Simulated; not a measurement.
For Er³⁺ in [Xe] 4f11, the spin moment of the 4f shell is fixed at a series of values. Theory: scalar-relativistic Kohn-Sham, LDA (Slater exchange, Perdew-Wang correlation), spin-polarised, spherical densities, finite nucleus (computed with the in-house radial solver). Wanted, and plotted below: the energy and the exchange splitting.

The energy falls with the moment, to −1.75 eV at M = 3 μB, the largest moment run, in line with Hund's first rule (at fractional spins the functional's fractional-spin error adds to the fall). A fit E = −I M²/4 gives an exchange integral I of about 0.78 eV, and the exchange splitting grows nearly in proportion to M, to 2.33 eV (0.78 eV per μB).

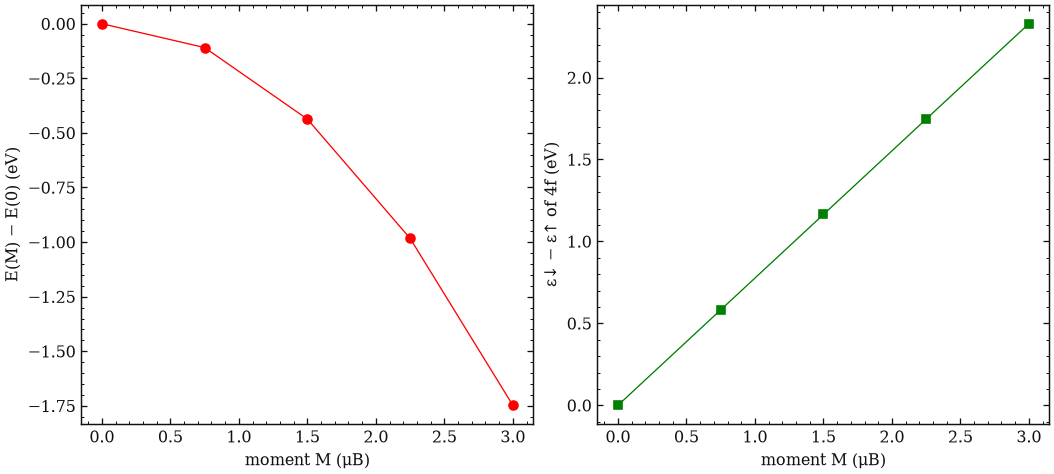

Time and hardware: 5 timed runs behind this took 0.25 to 0.27 s of wall time each (median 0.26 s), on one thread (processor not recorded).
